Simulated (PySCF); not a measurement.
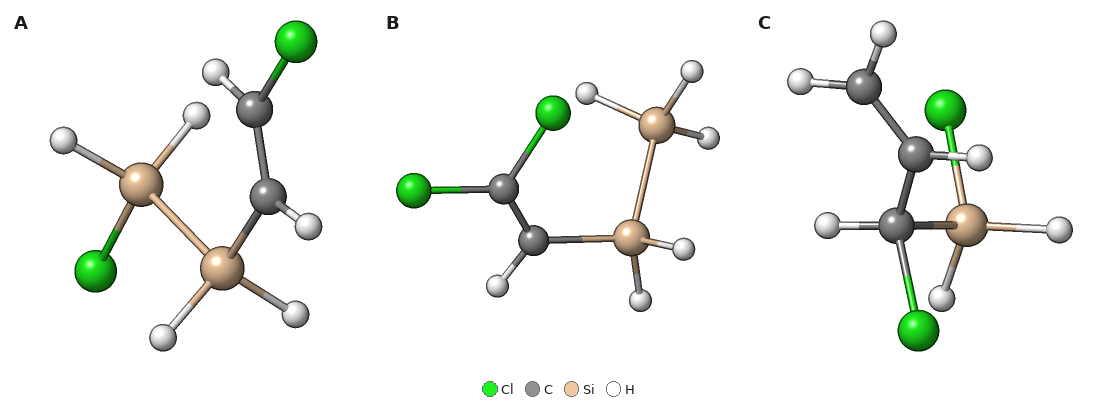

Simulated data, not a measurement (program: PySCF).

Question: Match each picture to its SMILES.
(1) C=C[C@H](Cl)[SiH2]Cl
(2) Cl/C=C/[SiH2][SiH2]Cl
(3) [SiH3][SiH2]C=C(Cl)Cl

Answer: A is (2), B is (3), C is (1).

Run times: 3 timed runs behind this (inputs of 12 atoms) took 50 to 88 s of wall time each, on one thread of Arm Neoverse V1. The hosts were shared, so the times are rough.
